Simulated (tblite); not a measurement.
## BSi2H5O2: geometry relaxation (part 2 of 2)

The same run, continued: BSi2H5O2; GFN2-xTB geometry optimisation, gas phase (tblite 0.8.0). 

Geometry of the input (Å):
```
O  0.7972  0.2549  1.1657
Si 1.1979  1.1009  -0.2685
O  1.0517  -0.3606  -1.1453
Si 0.1183  -0.9397  0.1530
B  -1.7751  -0.6886  0.0151
H  2.5299  1.6540  -0.1812
H  0.1821  2.0781  -0.6805
H  0.5283  -2.3514  0.4455
H  -2.3861  -0.7186  1.0435
H  -2.2557  0.0047  -0.8382
```

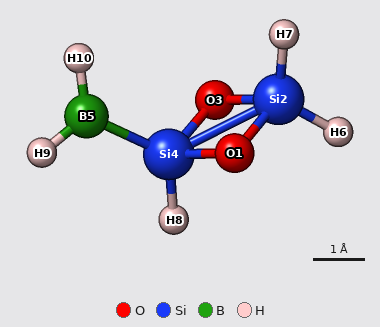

The geometry at step 80 of the log (ball-and-stick view, seen at a tilt; atoms are numbered from 1 in the order of the input).

Trajectory as extended XYZ, continued
```
10
Properties=species:S:1:pos:R:3:forces:R:3 step=52 energy=-422.00249
O     0.5903    0.5390    1.0347   -0.0090  -0.0030   0.0060
Si    1.3674    1.1591   -0.3017   -0.0030  -0.0120  -0.0060
O     0.7781   -0.1085   -1.1869   -0.0130  -0.0240   0.0100
Si   -0.0160   -0.7695    0.1591   -0.0090  -0.0030   0.0080
B    -1.9551   -0.7663    0.1068   -0.0020   0.0050  -0.0120
H     2.7991    1.0649   -0.1329    0.0090   0.0170  -0.0120
H     0.7484    2.3996   -0.7117    0.0080   0.0110   0.0070
H     0.8031   -1.9242    0.5247    0.0040   0.0070   0.0010
H    -2.5501   -1.2629    0.9795    0.0100  -0.0160   0.0070
H    -2.5767   -0.2974   -0.7623    0.0050   0.0180  -0.0100
10
Properties=species:S:1:pos:R:3:forces:R:3 step=56 energy=-422.00320
O     0.6032    0.5351    1.0423   -0.0120   0.0130  -0.0170
Si    1.3633    1.1560   -0.3056    0.0050   0.0010   0.0050
O     0.7740   -0.1188   -1.1791   -0.0160  -0.0010   0.0080
Si   -0.0149   -0.7724    0.1750   -0.0070  -0.0020  -0.0020
B    -1.9553   -0.7593    0.1081    0.0380  -0.0240  -0.0160
H     2.7986    1.0773   -0.1551   -0.0080   0.0050  -0.0050
H     0.7362    2.3969   -0.7081    0.0120  -0.0240   0.0120
H     0.8043   -1.9290    0.5353   -0.0080   0.0110   0.0060
H    -2.5612   -1.2792    0.9598    0.0040   0.0010   0.0010
H    -2.5598   -0.2729   -0.7636   -0.0080   0.0200   0.0090
10
Properties=species:S:1:pos:R:3:forces:R:3 step=60 energy=-422.00361
O     0.6027    0.5421    1.0423   -0.0140  -0.0040   0.0090
Si    1.3641    1.1549   -0.3070    0.0010  -0.0070  -0.0060
O     0.7647   -0.1185   -1.1768    0.0140   0.0120  -0.0140
Si   -0.0170   -0.7690    0.1807    0.0070   0.0030  -0.0010
B    -1.9546   -0.7658    0.1065   -0.0250   0.0070   0.0010
H     2.7995    1.0704   -0.1651    0.0020  -0.0020   0.0000
H     0.7444    2.3989   -0.7052   -0.0060   0.0020  -0.0040
H     0.8064   -1.9201    0.5432    0.0060  -0.0130   0.0170
H    -2.5653   -1.2955    0.9496    0.0170  -0.0030  -0.0140
H    -2.5564   -0.2638   -0.7592   -0.0030   0.0050   0.0140
10
Properties=species:S:1:pos:R:3:forces:R:3 step=64 energy=-422.00383
O     0.6044    0.5454    1.0445    0.0060   0.0000  -0.0140
Si    1.3648    1.1543   -0.3098   -0.0020   0.0090   0.0100
O     0.7618   -0.1184   -1.1751    0.0060  -0.0150   0.0060
Si   -0.0171   -0.7665    0.1879   -0.0020  -0.0090  -0.0180
B    -1.9556   -0.7654    0.1057    0.0190   0.0020  -0.0020
H     2.8011    1.0702   -0.1756   -0.0030  -0.0070   0.0080
H     0.7465    2.4003   -0.7045   -0.0070  -0.0020  -0.0030
H     0.8042   -1.9203    0.5539   -0.0060   0.0180   0.0030
H    -2.5658   -1.3131    0.9359   -0.0020  -0.0120   0.0080
H    -2.5559   -0.2527   -0.7537   -0.0090   0.0160   0.0020
10
Properties=species:S:1:pos:R:3:forces:R:3 step=68 energy=-422.00460
O     0.6069    0.5488    1.0437   -0.0030   0.0170  -0.0150
Si    1.3644    1.1531   -0.3115    0.0030   0.0020  -0.0030
O     0.7671   -0.1285   -1.1720   -0.0020  -0.0080   0.0040
Si   -0.0165   -0.7663    0.1895    0.0020  -0.0080   0.0080
B    -1.9549   -0.7624    0.0993    0.0110  -0.0040   0.0030
H     2.8021    1.0670   -0.1961   -0.0060   0.0030   0.0220
H     0.7376    2.3955   -0.7055    0.0030  -0.0090  -0.0100
H     0.8022   -1.9100    0.5902   -0.0050   0.0060  -0.0230
H    -2.5596   -1.3596    0.8991   -0.0120  -0.0100   0.0040
H    -2.5610   -0.2038   -0.7275    0.0090   0.0120   0.0110
10
Properties=species:S:1:pos:R:3:forces:R:3 step=72 energy=-422.00508
O     0.5991    0.5551    1.0374   -0.0220  -0.0220   0.0290
Si    1.3644    1.1525   -0.3132   -0.0070  -0.0120  -0.0240
O     0.7687   -0.1316   -1.1736    0.0140   0.0090  -0.0110
Si   -0.0162   -0.7676    0.1860   -0.0030   0.0340   0.0070
B    -1.9534   -0.7660    0.1000   -0.0360   0.0150   0.0120
H     2.8002    1.0610   -0.1856    0.0100   0.0090   0.0120
H     0.7388    2.3931   -0.7108    0.0020   0.0110  -0.0260
H     0.8073   -1.9037    0.5881    0.0200  -0.0350   0.0000
H    -2.5599   -1.3669    0.8970    0.0080  -0.0060  -0.0140
H    -2.5605   -0.1921   -0.7163    0.0140  -0.0020   0.0150
10
Properties=species:S:1:pos:R:3:forces:R:3 step=76 energy=-422.00699
O     0.5851    0.5655    1.0275    0.0240   0.0000   0.0120
Si    1.3608    1.1463   -0.3304   -0.0090   0.0020   0.0400
O     0.7900   -0.1576   -1.1711   -0.0200   0.0070   0.0030
Si   -0.0123   -0.7701    0.1951    0.0030  -0.0390  -0.0060
B    -1.9496   -0.7561    0.1045   -0.0290  -0.0240   0.0020
H     2.7949    1.0745   -0.1707   -0.0030   0.0120  -0.0030
H     0.7192    2.3748   -0.7416    0.0210   0.0020  -0.0370
H     0.8088   -1.9083    0.6072   -0.0030   0.0210  -0.0040
H    -2.5550   -1.4339    0.8401    0.0110   0.0260  -0.0340
H    -2.5535   -0.1013   -0.6516    0.0070  -0.0080   0.0280
10
Properties=species:S:1:pos:R:3:forces:R:3 step=80 energy=-422.00892
O     0.5914    0.5765    1.0314    0.0300   0.0270  -0.0180
Si    1.3598    1.1442   -0.3366    0.0000   0.0030   0.0480
O     0.7857   -0.1691   -1.1611   -0.0220  -0.0010  -0.0010
Si   -0.0130   -0.7654    0.2132    0.0070  -0.0550  -0.0020
B    -1.9501   -0.7559    0.1042    0.0300   0.0000  -0.0150
H     2.7958    1.0747   -0.1890   -0.0160   0.0100   0.0060
H     0.7198    2.3673   -0.7678    0.0180  -0.0110  -0.0210
H     0.8087   -1.8975    0.6442   -0.0160   0.0350  -0.0160
H    -2.5569   -1.5083    0.7559   -0.0270  -0.0290   0.0240
H    -2.5526   -0.0328   -0.5853   -0.0050   0.0210  -0.0050
10
Properties=species:S:1:pos:R:3:forces:R:3 step=84 energy=-422.01067
O     0.5886    0.5935    1.0285    0.0010  -0.0080   0.0010
Si    1.3616    1.1435   -0.3393   -0.0020   0.0060   0.0050
O     0.7806   -0.1750   -1.1563   -0.0090   0.0070   0.0020
Si   -0.0159   -0.7594    0.2210   -0.0030   0.0000  -0.0080
B    -1.9525   -0.7610    0.1064   -0.0010   0.0000   0.0010
H     2.7960    1.0664   -0.1858   -0.0020   0.0070   0.0020
H     0.7346    2.3626   -0.7991    0.0100  -0.0080  -0.0110
H     0.8103   -1.8801    0.6637    0.0090  -0.0070   0.0070
H    -2.5563   -1.5704    0.6924   -0.0010  -0.0030  -0.0020
H    -2.5585    0.0138   -0.5223   -0.0020   0.0060   0.0030
10
Properties=species:S:1:pos:R:3:forces:R:3 step=88 energy=-422.01115
O     0.5857    0.6059    1.0275   -0.0010  -0.0020  -0.0110
Si    1.3597    1.1416   -0.3424    0.0020   0.0060  -0.0170
O     0.7786   -0.1865   -1.1488    0.0030  -0.0020   0.0020
Si   -0.0164   -0.7585    0.2308   -0.0030   0.0060   0.0060
B    -1.9532   -0.7614    0.1085   -0.0860  -0.0120   0.0020
H     2.7937    1.0706   -0.1830    0.0020  -0.0030   0.0020
H     0.7426    2.3489   -0.8446   -0.0040  -0.0060   0.0160
H     0.8135   -1.8694    0.6930   -0.0010   0.0010   0.0040
H    -2.5544   -1.6407    0.5979    0.0480   0.0940  -0.0580
H    -2.5614    0.0832   -0.4297    0.0410  -0.0820   0.0530
10
Properties=species:S:1:pos:R:3:forces:R:3 step=92 energy=-422.01165
O     0.5860    0.6041    1.0276    0.0020   0.0050  -0.0080
Si    1.3592    1.1417   -0.3423    0.0020  -0.0030  -0.0100
O     0.7787   -0.1862   -1.1491    0.0060  -0.0050  -0.0030
Si   -0.0160   -0.7596    0.2302   -0.0010   0.0030   0.0060
B    -1.9526   -0.7609    0.1081   -0.0210  -0.0030   0.0020
H     2.7933    1.0722   -0.1829    0.0020  -0.0040   0.0020
H     0.7409    2.3485   -0.8431   -0.0080   0.0010   0.0130
H     0.8136   -1.8711    0.6923   -0.0030   0.0050   0.0010
H    -2.5543   -1.6342    0.5988    0.0100   0.0190  -0.0160
H    -2.5605    0.0793   -0.4304    0.0100  -0.0180   0.0130
10
Properties=species:S:1:pos:R:3:forces:R:3 step=96 energy=-422.01207
O     0.5887    0.6151    1.0245    0.0040   0.0150  -0.0010
Si    1.3585    1.1380   -0.3515   -0.0020  -0.0070   0.0010
O     0.7756   -0.1990   -1.1438    0.0110  -0.0090   0.0050
Si   -0.0160   -0.7567    0.2433    0.0070   0.0000   0.0060
B    -1.9511   -0.7610    0.1069   -0.0050  -0.0090   0.0140
H     2.7927    1.0718   -0.1925    0.0030  -0.0070  -0.0040
H     0.7376    2.3381   -0.8640   -0.0080   0.0080   0.0050
H     0.8132   -1.8582    0.7293   -0.0020   0.0000  -0.0090
H    -2.5516   -1.6821    0.5000    0.0040  -0.0010  -0.0060
H    -2.5590    0.1277   -0.3431   -0.0120   0.0090  -0.0100
10
Properties=species:S:1:pos:R:3:forces:R:3 step=100 energy=-422.01223
O     0.5917    0.6208    1.0240   -0.0020   0.0050   0.0000
Si    1.3605    1.1372   -0.3548    0.0000   0.0040   0.0030
O     0.7749   -0.2019   -1.1417    0.0030  -0.0040   0.0100
Si   -0.0171   -0.7524    0.2485   -0.0010   0.0030   0.0040
B    -1.9525   -0.7621    0.1072    0.0000   0.0000   0.0050
H     2.7952    1.0684   -0.1995   -0.0020  -0.0060  -0.0050
H     0.7389    2.3392   -0.8634   -0.0020  -0.0020  -0.0010
H     0.8097   -1.8531    0.7394    0.0050  -0.0050  -0.0070
H    -2.5493   -1.6956    0.4764    0.0070   0.0070  -0.0060
H    -2.5633    0.1332   -0.3270   -0.0070  -0.0020  -0.0030
10
Properties=species:S:1:pos:R:3:forces:R:3 step=104 energy=-422.01233
O     0.5942    0.6251    1.0259   -0.0010  -0.0010   0.0050
Si    1.3617    1.1377   -0.3550   -0.0020   0.0000   0.0020
O     0.7725   -0.2020   -1.1382    0.0000   0.0010   0.0000
Si   -0.0181   -0.7486    0.2541    0.0020   0.0000   0.0010
B    -1.9532   -0.7615    0.1082   -0.0030   0.0010  -0.0060
H     2.7969    1.0629   -0.2068   -0.0030  -0.0010  -0.0010
H     0.7399    2.3407   -0.8609    0.0020  -0.0030  -0.0030
H     0.8090   -1.8510    0.7413    0.0000   0.0010  -0.0020
H    -2.5468   -1.7008    0.4674    0.0040   0.0040   0.0000
H    -2.5676    0.1313   -0.3268    0.0020  -0.0030   0.0040
```

Key numbers

- outcome: converged
- total energy: −422.0123 eV
- wall time: 1.7 s
- peak memory: 0.18 GiB

Hardware: one thread of Intel Xeon Platinum 8488C. The host was shared with other jobs.
